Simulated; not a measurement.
# Br on Au(111): change of the work function, part 2 of 4

Aim: the work function of Au(111) at several coverages of Br (fcc site), and the dipole that each adsorbate carries.

Plane-wave DFT, PBE, built-in PAW.

So far, work function, upper face (eV): step 2 (the clean slab) 5.16.

## 3. The covered slab, k-mesh 4×4×1, coverage 0.111 ML

System of this step: Br/Au(111). The cell holds 37 atoms: 36 Au and 1 Br. Its edges and angles: a = 8.655 Å, b = 8.655 Å, c = 27.336 Å, α = 90.0°, β = 90.0°, γ = 60.0°. Vacuum lies along c.

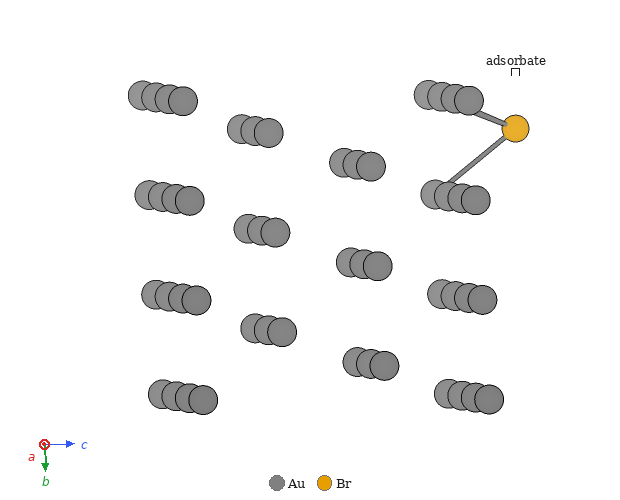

The cell of this step (gold grey, bromine orange). Bonds to atoms that aren't drawn are left out. Some periodic images of atoms are drawn too.

The clean slab as it ended is repeated in the plane and the adsorbate is set on one face; the cell's size fixes the coverage, and the k-mesh shrinks with it to keep the sampling density about even. Adsorbate and upper layers relax, since the dipole depends on the height.

The input, input.yaml:

```yaml
crystal:
  lattice:
    - [8.6549870016, 0.0, 0.0]
    - [4.3274935008, 7.4954386128, 0.0]
    - [0.0, 0.0, 27.3361819928]
  atoms:
    - { symbol: Au, position: [0.0, 0.0, 0.3292339802] }
    - { symbol: Au, position: [0.1111111111, 0.1111111111, 0.4154050884] }
    - { symbol: Au, position: [0.2222222222, 0.2222222222, 0.504554539] }
    - { symbol: Au, position: [0.0, 0.0, 0.5959899402] }
    - { symbol: Au, position: [0.0, 0.3333333333, 0.3292339802] }
    - { symbol: Au, position: [0.1111111111, 0.4444444444, 0.4154050884] }
    - { symbol: Au, position: [0.2222222222, 0.5555555556, 0.504554539] }
    - { symbol: Au, position: [0.0, 0.3333333333, 0.5959899402] }
    - { symbol: Au, position: [0.0, 0.6666666667, 0.3292339802] }
    - { symbol: Au, position: [0.1111111111, 0.7777777778, 0.4154050884] }
    - { symbol: Au, position: [0.2222222222, 0.8888888889, 0.504554539] }
    - { symbol: Au, position: [0.0, 0.6666666667, 0.5959899402] }
    - { symbol: Au, position: [0.3333333333, 0.0, 0.3292339802] }
    - { symbol: Au, position: [0.4444444444, 0.1111111111, 0.4154050884] }
    - { symbol: Au, position: [0.5555555556, 0.2222222222, 0.504554539] }
    - { symbol: Au, position: [0.3333333333, 0.0, 0.5959899402] }
    - { symbol: Au, position: [0.3333333333, 0.3333333333, 0.3292339802] }
    - { symbol: Au, position: [0.4444444444, 0.4444444444, 0.4154050884] }
    - { symbol: Au, position: [0.5555555556, 0.5555555556, 0.504554539] }
    - { symbol: Au, position: [0.3333333333, 0.3333333333, 0.5959899402] }
    - { symbol: Au, position: [0.3333333333, 0.6666666667, 0.3292339802] }
    - { symbol: Au, position: [0.4444444444, 0.7777777778, 0.4154050884] }
    - { symbol: Au, position: [0.5555555556, 0.8888888889, 0.504554539] }
    - { symbol: Au, position: [0.3333333333, 0.6666666667, 0.5959899402] }
    - { symbol: Au, position: [0.6666666667, 0.0, 0.3292339802] }
    - { symbol: Au, position: [0.7777777778, 0.1111111111, 0.4154050884] }
    - { symbol: Au, position: [0.8888888889, 0.2222222222, 0.504554539] }
    - { symbol: Au, position: [0.6666666667, 0.0, 0.5959899402] }
    - { symbol: Au, position: [0.6666666667, 0.3333333333, 0.3292339802] }
    - { symbol: Au, position: [0.7777777778, 0.4444444444, 0.4154050884] }
    - { symbol: Au, position: [0.8888888889, 0.5555555556, 0.504554539] }
    - { symbol: Au, position: [0.6666666667, 0.3333333333, 0.5959899402] }
    - { symbol: Au, position: [0.6666666667, 0.6666666667, 0.3292339802] }
    - { symbol: Au, position: [0.7777777778, 0.7777777778, 0.4154050884] }
    - { symbol: Au, position: [0.8888888889, 0.8888888889, 0.504554539] }
    - { symbol: Au, position: [0.6666666667, 0.6666666667, 0.5959899402] }
    - { symbol: Br, position: [0.1111111111, 0.1111111111, 0.6707660198] }
kpoints:
  mp_grid: { grid: [4, 4, 1] }
hamiltonian:
  xc: pbe
scf:
  occupations: { method: fermi_dirac, width: 0.1 }
  convergence: { dr2_threshold: 1.0e-08 }
efield:
  axis: 3
  dipole_correction: true
  ramp_position: 0.97
  ramp_width: 0.06
relax:
  f_tol: 0.02
  max_steps: 60
  constraints:
    - { sites: [0, 1, 4, 5, 8, 9, 12, 13, 16, 17, 20, 21, 24, 25, 28, 29, 32, 33] }
output:
  write_potential: true
  write_density: true
  volumetric_format: npy
```

The run is started by

```console
dft run input.yaml --threads 4 --pin off --max-ram 16384MiB --backend cpu --events-out ev --progress --plain --runs-dir out
```

Numbers of over 12 decimals in the logs are rounded to 6 here.

Output:

```text
[...]
Crystal: 37 atoms, lattice volume = 1773.378 Å³
Basis set: ecut = 420 eV, 34621 PW (Γ), exchange–correlation on 120×120×384 points (8 copies of the dense FFT grid, shifted against one another)
Bands: 415, of which v1, the nominal top of the filled ones, is band 346 counted from 1 (345 counted from 0)
Symmetry: 6 space group operations
[...]
k-points: 4 of 16 (time reversal used)
[...]
SCF iter   1: F=—  HF=-476153.780764 eV  |F-HF|=—  |Δ(HF+E_count)|=         —  Δρ=2.38e-3  dr2=1.61e0  ethr=1.77e-3  p=-0.060 e·Å  D=-6.14e-3 V/Å  ΔV_dip=0.17 eV  dr2_dipole=1.34e-1  V_vac-E_F(+/−)=4.78/4.61 eV  ⟨swp⟩=6.8  Hψ=6701  notcnv=0  defer=160
[...]
SCF iter  10: F=-476153.750984 eV  HF=-476153.750984 eV  |F-HF|=2.33e-8  |Δ(HF+E_count)|=   7.35e-8  Δρ=2.63e-7  dr2=2.52e-9  ethr=1.45e-12  p=-0.001 e·Å  D=-1.06e-4 V/Å  ΔV_dip=0.00 eV  dr2_dipole=1.05e-12  V_vac-E_F(+/−)=5.12/5.12 eV  ⟨swp⟩=10.0  Hψ=10617  notcnv=0
SCF 1 converged in 10 iterations: F = -476153.750984 eV  dr2 = 2.52e-9
[...]
relax step   1: F+E_penalty+E_count = -476153.75098442 eV  Δ(F+E_penalty+E_count) = +0.000e0 eV  max|allowed force component| = 1.540e0 eV/Å  Δτ_max = 0.0000 Å  (10 SCF iters, accepted)
[...]
SCF iter   9: F=-476153.887511 eV  HF=-476153.887511 eV  |F-HF|=2.08e-8  |Δ(HF+E_count)|=   2.56e-8  Δρ=3.28e-7  dr2=2.20e-9  ethr=1.45e-12  p=-0.104 e·Å  D=-1.06e-2 V/Å  ΔV_dip=0.29 eV  dr2_dipole=3.21e-10  V_vac-E_F(+/−)=5.41/5.12 eV  ⟨swp⟩=10.0  Hψ=11001  notcnv=0
SCF 2 converged in 9 iterations: F = -476153.887511 eV  dr2 = 2.20e-9
relax step   2: F+E_penalty+E_count = -476153.88751084 eV  Δ(F+E_penalty+E_count) = -1.365e-1 eV  max|allowed force component| = 5.433e-1 eV/Å  Δτ_max = 0.1757 Å  (9 SCF iters, accepted)
SCF iter   1: F=—  HF=-476153.985325 eV  |F-HF|=—  |Δ(HF+E_count)|=         —  Δρ=1.15e-3  dr2=2.78e-2  ethr=1.29e-4  p=-0.104 e·Å  D=-1.06e-2 V/Å  ΔV_dip=0.29 eV  dr2_dipole=1.94e-3  V_vac-E_F(+/−)=5.41/5.12 eV  ⟨swp⟩=6.0  Hψ=5992  notcnv=0  defer=159
[...]
SCF iter   9: F=-476153.979953 eV  HF=-476153.979953 eV  |F-HF|=1.14e-8  |Δ(HF+E_count)|=   5.02e-8  Δρ=1.45e-7  dr2=1.22e-9  ethr=1.45e-12  p=-0.091 e·Å  D=-9.25e-3 V/Å  ΔV_dip=0.25 eV  dr2_dipole=1.44e-11  V_vac-E_F(+/−)=5.37/5.12 eV  ⟨swp⟩=9.0  Hψ=9983  notcnv=0
SCF 3 converged in 9 iterations: F = -476153.979953 eV  dr2 = 1.22e-9
relax step   3: F+E_penalty+E_count = -476153.97995276 eV  Δ(F+E_penalty+E_count) = -9.244e-2 eV  max|allowed force component| = 4.902e-2 eV/Å  Δτ_max = 0.0584 Å  (9 SCF iters, accepted)
[...]
relax step   4: F+E_penalty+E_count = -476153.98113520 eV  Δ(F+E_penalty+E_count) = -1.182e-3 eV  max|allowed force component| = 3.013e-2 eV/Å  Δτ_max = 0.0078 Å  (6 SCF iters, accepted)
SCF iter   1: F=—  HF=-476153.981359 eV  |F-HF|=—  |Δ(HF+E_count)|=         —  Δρ=7.82e-5  dr2=5.80e-4  ethr=9.75e-8  p=-0.092 e·Å  D=-9.43e-3 V/Å  ΔV_dip=0.26 eV  dr2_dipole=1.80e-4  V_vac-E_F(+/−)=5.38/5.12 eV  ⟨swp⟩=6.0  Hψ=5936  notcnv=0  defer=187
[...]
SCF iter   6: F=-476153.981292 eV  HF=-476153.981292 eV  |F-HF|=1.32e-8  |Δ(HF+E_count)|=   3.60e-8  Δρ=2.81e-7  dr2=3.20e-9  ethr=1.45e-12  p=-0.096 e·Å  D=-9.81e-3 V/Å  ΔV_dip=0.27 eV  dr2_dipole=8.87e-10  V_vac-E_F(+/−)=5.39/5.12 eV  ⟨swp⟩=9.0  Hψ=10667  notcnv=0
SCF 5 converged in 6 iterations: F = -476153.981292 eV  dr2 = 3.20e-9
relax step   5: F+E_penalty+E_count = -476153.98129222 eV  Δ(F+E_penalty+E_count) = -1.570e-4 eV  max|allowed force component| = 1.435e-3 eV/Å  Δτ_max = 0.0078 Å  (6 SCF iters, accepted)
NSCF: frozen V_eff on 4 k-points
[...]
WARN: The output density's exchange-correlation potential varies sharply where the density is thin. Do not read a vacuum level from v_tot or v_xc, or from such a field of the output density. On a cell that repeats whose density bears no net charge and no dipole along the vacuum's axis use v_es (v_loc + v_h of the components); under efield.dipole_correction with no amplitude use v_es + v_field, which holds any externa [...]
SCF converged after 6 iterations
Free energy (F): -476153.981292 eV
[...]
Internal energy: -476153.487565 eV  (E = F + TS)
E sigma→0 (E₀):  -476153.734428 eV
Entropy (-TS):   -0.493728 eV (-13.344 meV/atom)
Fermi energy:    3.834892 eV
Dipole field:    D = -0.009795 V/Å  (p = -0.095999 e·Å, saw-weighted, corrected)
Work function:   Φ+ = 5.3894 eV   Φ− = 5.1216 eV
[...]
--- Forces (eV/Å), atoms counted from 1 ---
  atom   1  Au    -0.01467792    -0.00847430    -0.49735489
  atom   2  Au     0.00000000     0.00000000     0.48102775
  atom   3  Au     0.00049405     0.00028524    -0.00068093
  atom   4  Au     0.00050148     0.00028953    -0.00070743
  atom   5  Au     0.00000000     0.01694860    -0.49735489
  atom   6  Au    -0.01193918    -0.02516694     0.45400537
  atom   7  Au     0.00020061    -0.00011582    -0.00006239
  atom   8  Au     0.00000000    -0.00057906    -0.00070743
  atom   9  Au     0.00084404    -0.00048731    -0.44928618
  atom  10  Au     0.01582561     0.02292311     0.45400537
  atom  11  Au    -0.00000000    -0.00057048    -0.00068093
  atom  12  Au     0.00015386    -0.00008883    -0.00049596
  atom  13  Au     0.01467792    -0.00847430    -0.49735489
  atom  14  Au    -0.02776480     0.00224383     0.45400537
  atom  15  Au     0.00000000     0.00023164    -0.00006239
  atom  16  Au    -0.00050148     0.00028953    -0.00070743
  atom  17  Au     0.00125064     0.00072206    -0.47411792
  atom  18  Au     0.00000000     0.00000000     0.43019858
  atom  19  Au    -0.00020061    -0.00011582    -0.00006239
  atom  20  Au     0.00053949     0.00031147     0.00023756
  atom  21  Au    -0.00000000    -0.00144411    -0.47411792
  atom  22  Au    -0.01582561     0.02292311     0.45400537
  atom  23  Au    -0.00059010     0.00034069     0.00037798
  atom  24  Au     0.00000000    -0.00062295     0.00023756
  atom  25  Au    -0.00000000     0.00097462    -0.44928618
  atom  26  Au     0.02776480     0.00224383     0.45400537
  atom  27  Au    -0.00049405     0.00028524    -0.00068093
  atom  28  Au    -0.00000000     0.00017766    -0.00049596
  atom  29  Au    -0.00125064     0.00072206    -0.47411792
  atom  30  Au     0.01193918    -0.02516694     0.45400537
  atom  31  Au    -0.00000000    -0.00068139     0.00037798
  atom  32  Au    -0.00053949     0.00031147     0.00023756
  atom  33  Au    -0.00084404    -0.00048731    -0.44928618
  atom  34  Au     0.00000000     0.00000000     0.62961533
  atom  35  Au     0.00059010     0.00034069     0.00037798
  atom  36  Au    -0.00015386    -0.00008883    -0.00049596
  atom  37  Br     0.00000000     0.00000000     0.00143456
  max |Σ_I F_I| component: 3.80e-5 eV/Å
--- Band table (eV) ---
  k-point 0: bands = [... 342 lower, 2.1022, 2.7468, 3.0533, 3.0533, 3.0596, 3.3524, 3.3524, 3.5740, ... 65 higher]
  k-point 1: bands = [... 342 lower, 2.7552, 2.9116, 2.9660, 3.0475, 3.4732, 4.0091, 4.0745, 4.3552, ... 65 higher]
  k-point 2: bands = [... 342 lower, 3.8036, 3.8154, 3.8158, 3.8391, 3.9601, 4.3515, 4.3968, 4.4151, ... 65 higher]
  k-point 3: bands = [... 342 lower, 3.8179, 3.8216, 3.8274, 3.9989, 4.0396, 4.1807, 4.2581, 4.3861, ... 65 higher]
--- Relaxed structure (5 steps of the walk, 5 accepted, 0 SCFs on fresh bases) ---
  F+E_penalty+E_count = -476153.98129222 eV   max|allowed force component| = 1.435e-3 eV/Å
  atoms:
    - { symbol: Au, position: [1.1111113280699718e-11, 1.111111328069972e-11, 0.3292339802] }
    - { symbol: Au, position: [0.111111, 0.111111, 0.4154050884] }
    - { symbol: Au, position: [0.221762, 0.221762, 0.505198] }
    - { symbol: Au, position: [-0.00414648, -0.00414648, 0.595724] }
    - { symbol: Au, position: [1.1111084274872951e-11, 0.333333, 0.3292339802] }
    - { symbol: Au, position: [0.111111, 0.444444, 0.4154050884] }
    - { symbol: Au, position: [0.221595, 0.555869, 0.503828] }
    - { symbol: Au, position: [-0.00414648, 0.341626, 0.595724] }
    - { symbol: Au, position: [-2.2222224060897133e-11, 0.666667, 0.3292339802] }
    - { symbol: Au, position: [0.111111, 0.777778, 0.4154050884] }
    - { symbol: Au, position: [0.221762, 0.889810, 0.505198] }
    - { symbol: Au, position: [0.00024488, 0.666544, 0.595865] }
    - { symbol: Au, position: [0.333333, 1.111111328069972e-11, 0.3292339802] }
    - { symbol: Au, position: [0.444444, 0.111111, 0.4154050884] }
    - { symbol: Au, position: [0.555869, 0.221595, 0.503828] }
    - { symbol: Au, position: [0.341626, -0.00414648, 0.595724] }
    - { symbol: Au, position: [0.333333, 0.333333, 0.3292339802] }
    - { symbol: Au, position: [0.444444, 0.444444, 0.4154050884] }
    - { symbol: Au, position: [0.555869, 0.555869, 0.503828] }
    - { symbol: Au, position: [0.334787, 0.334787, 0.594445] }
    - { symbol: Au, position: [0.333333, 0.666667, 0.3292339802] }
    - { symbol: Au, position: [0.444444, 0.777778, 0.4154050884] }
    - { symbol: Au, position: [0.554318, 0.889508, 0.505013] }
    - { symbol: Au, position: [0.334787, 0.663760, 0.594445] }
    - { symbol: Au, position: [0.666667, -2.2222204306928896e-11, 0.3292339802] }
    - { symbol: Au, position: [0.777778, 0.111111, 0.4154050884] }
    - { symbol: Au, position: [0.889810, 0.221762, 0.505198] }
    - { symbol: Au, position: [0.666544, 0.00024488, 0.595865] }
    - { symbol: Au, position: [0.666667, 0.333333, 0.3292339802] }
    - { symbol: Au, position: [0.777778, 0.444444, 0.4154050884] }
    - { symbol: Au, position: [0.889508, 0.554318, 0.505013] }
    - { symbol: Au, position: [0.663760, 0.334787, 0.594445] }
    - { symbol: Au, position: [0.666667, 0.666667, 0.3292339802] }
    - { symbol: Au, position: [0.777778, 0.777778, 0.4154050884] }
    - { symbol: Au, position: [0.889508, 0.889508, 0.505013] }
    - { symbol: Au, position: [0.666544, 0.666544, 0.595865] }
    - { symbol: Br, position: [0.111111, 0.111111, 0.677093] }
```

The job ended after 14 min (4 threads of Arm Neoverse V1, shared host; peak memory 12 GiB; 41 min of CPU time).

This run has no spin polarisation although its electron count is odd.

Step by step:

| step | energy less that of the first step (eV) | largest force component (eV/Å) |
| --- | --- | --- |
| 1 | 0.0000 | 1.5396 |
| 2 | -0.1365 | 0.5433 |
| 3 | -0.2290 | 0.0490 |
| 4 | -0.2302 | 0.0301 |
| 5 | -0.2303 | 0.0014 |

Forces are held to the 6 operations that the run works with; a distortion that breaks them can't arise in this run.

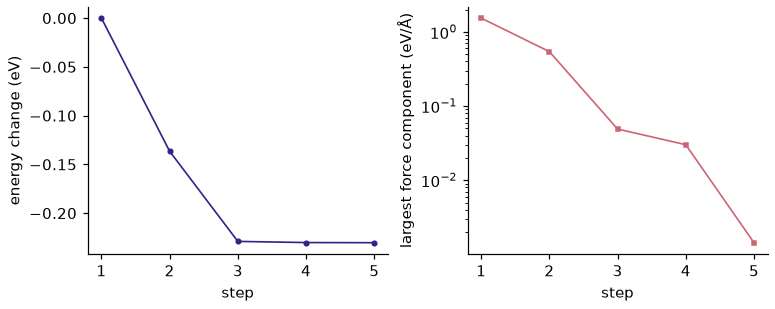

Energy and largest force along the relaxation.

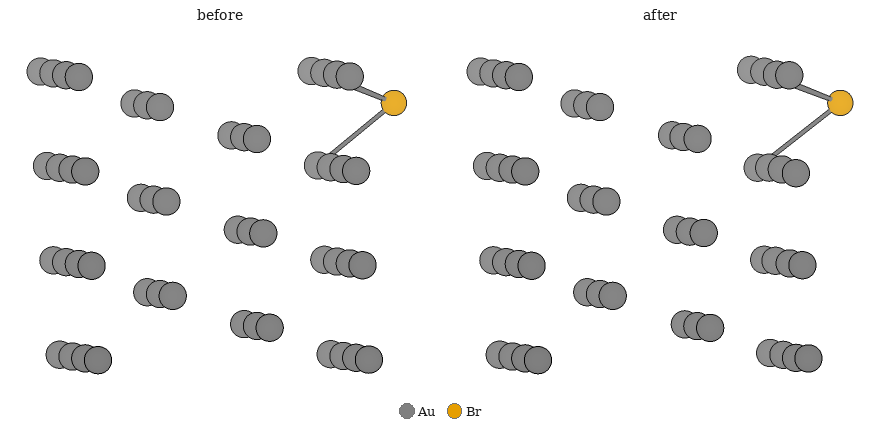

The structure before and after the relaxation, drawn at the same scale. Bonds to atoms that aren't drawn are left out.

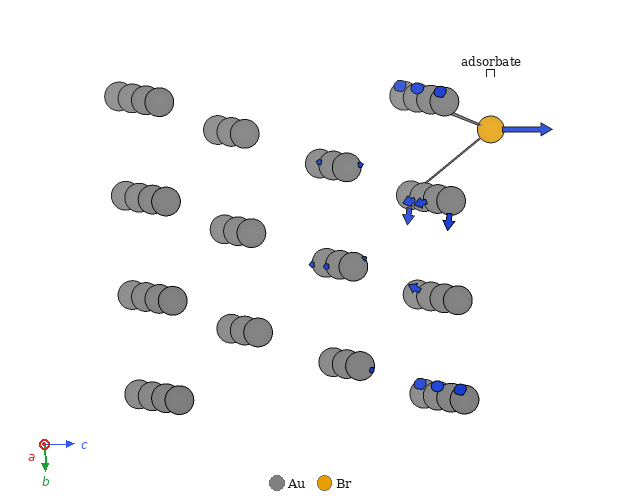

Displacements in the relaxation, exaggerated; the longest in the cell stands for 0.17 Å. Bonds to atoms that aren't drawn are left out. Some periodic images of atoms are drawn too.

The atoms that moved most (Å):

| atom | dx | dy | dz | length |
| --- | --- | --- | --- | --- |
| Br37 | 0.000 | 0.000 | 0.173 | 0.173 |
| Au8 | 0.000 | 0.062 | -0.007 | 0.063 |
| Au4 | -0.054 | -0.031 | -0.007 | 0.063 |
| Au16 | 0.054 | -0.031 | -0.007 | 0.063 |
| Au32 | -0.019 | 0.011 | -0.042 | 0.048 |
| Au24 | 0.000 | -0.022 | -0.042 | 0.048 |
| Au20 | 0.019 | 0.011 | -0.042 | 0.048 |
| Au7 | -0.004 | 0.002 | -0.020 | 0.020 |

The relaxed structure:

```xyz
37
Lattice="8.6550 0.0000 0.0000 4.3275 7.4954 0.0000 0.0000 0.0000 27.3362" Properties=species:S:1:pos:R:3
Au    0.0000    0.0000    9.0000
Au    1.4425    0.8328   11.3556
Au    2.8790    1.6622   13.8102
Au   -0.0538   -0.0311   16.2848
Au    1.4425    2.4985    9.0000
Au    2.8850    3.3313   11.3556
Au    4.3234    4.1665   13.7727
Au    1.4425    2.5606   16.2848
Au    2.8850    4.9970    9.0000
Au    4.3275    5.8298   11.3556
Au    5.7700    6.6695   13.8102
Au    2.8866    4.9960   16.2887
Au    2.8850    0.0000    9.0000
Au    4.3275    0.8328   11.3556
Au    5.7700    1.6610   13.7727
Au    2.9388   -0.0311   16.2848
Au    4.3275    2.4985    9.0000
Au    5.7700    3.3313   11.3556
Au    7.2166    4.1665   13.7727
Au    4.3464    2.5094   16.2499
Au    5.7700    4.9970    9.0000
Au    7.2125    5.8298   11.3556
Au    8.6470    6.6672   13.8051
Au    5.7700    4.9752   16.2499
Au    5.7700    0.0000    9.0000
Au    7.2125    0.8328   11.3556
Au    8.6610    1.6622   13.8102
Au    5.7700    0.0018   16.2887
Au    7.2125    2.4985    9.0000
Au    8.6550    3.3313   11.3556
Au   10.0975    4.1549   13.8051
Au    7.1936    2.5094   16.2499
Au    8.6550    4.9970    9.0000
Au   10.0975    5.8298   11.3556
Au   11.5480    6.6672   13.8051
Au    8.6534    4.9960   16.2887
Br    1.4425    0.8328   18.5091
```

This step gave:

| Quantity | Value |
| --- | --- |
| energy at zero smearing | -476153.7344 eV |
| work function, upper face | 5.389 eV |
| work function, lower face | 5.122 eV |
| dipole along the normal | -0.09600 e·Å |
| step between the vacuum levels | 0.2678 eV |

Running mean over 2.356 Å of the planar mean; the ramp of the sawtooth is left out. Electron's electrostatic potential energy less the Fermi level against z:

| z (Å) | electron's electrostatic potential energy less the Fermi level (eV) |
| --- | --- |
| 4 | 5.12 |
| 5 | 5.12 |
| 6 | 5.06 |
| 7 | 4.05 |
| 8 | -3.45 |
| 9 | -8.29 |
| 10 | -8.65 |
| 11 | -8.72 |
| 12 | -8.26 |
| 13 | -8.10 |
| 14 | -8.49 |
| 15 | -7.50 |
| 16 | -8.21 |
| 17 | -6.01 |
| 18 | 1.58 |
| 19 | 3.90 |
| 20 | 4.98 |
| 21 | 5.37 |
| 22 | 5.39 |
| 23 | 5.39 |
| 24 | 5.39 |

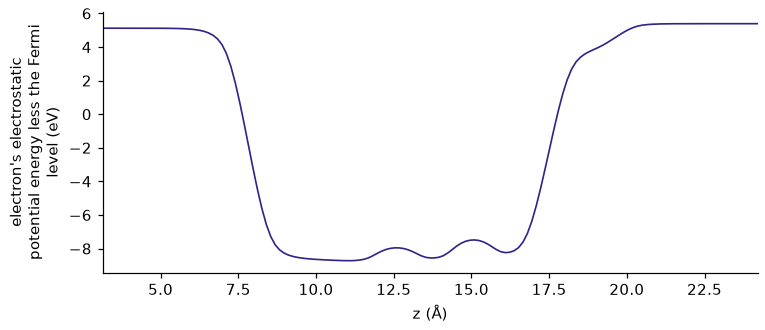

Electron's electrostatic potential energy less the Fermi level against z.

The relaxation took 5 steps and lowered the energy by 0.23 eV; the largest force on the free atoms ends at 0.0014 eV/Å.

The covered face has 5.39 eV, +0.23 eV against the clean one; the bare back face has moved by +0.03 eV, a measure of how thin the slab is.

(Part 2 of 4 ends here.)

[Logs are printed without paths, hosts, clocks, repeated set-up lines and the standing remarks that a program may print on its own settings, such as how far it seeks lower states.]

[Hosts, paths, dates, database ids (printed as entryN), source tags and the programs' standing remarks are cut or masked in the printed files.]

[Maps of the electrostatic potential energy from the program leave out the sawtooth potential of an applied field or a dipole correction, so their vacuum need not be flat; planar profiles and work functions include it.]
